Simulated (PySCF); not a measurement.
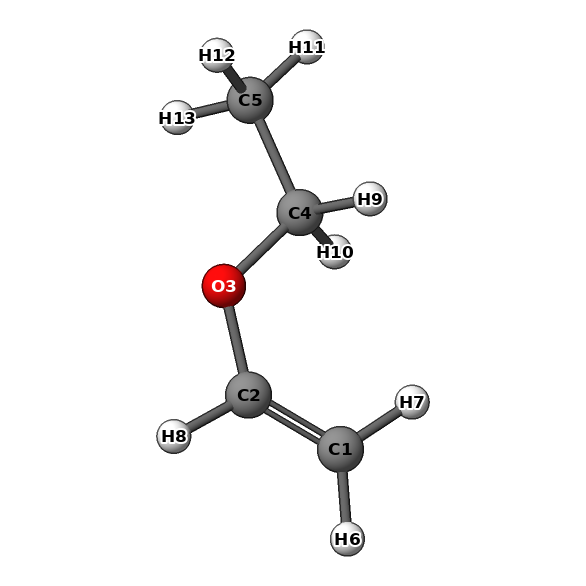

The questions are on isotropic NMR shieldings of the C atoms. Geometry: a frame of a GFN2-xTB molecular-dynamics simulation, not a minimum. Level of theory: GIAO PBE0/pcSseg-1 NMR shielding, non-relativistic, gas phase (PySCF 2.14.0).

Which C atom is the most shielded (lowest chemical shift)?

Answer. C5 (169.6 ppm).

Which C atom is the least shielded (highest chemical shift)?

Answer. C2 (27.9 ppm).

How wide is the range of C shifts?

Answer. 141.7 ppm.

List the isotropic NMR shieldings of the C atoms.

```csv
atom,σ (ppm)
C1,102.4
C2,27.9
C4,125.5
C5,169.6
```

Timing: the PBE0/pcSseg-1 NMR shielding run behind this (13 atoms in its input) took 22 s of wall time on one thread of Intel Xeon at 2.5 GHz, with a peak memory of 0.59 GiB. The host was shared with other jobs.
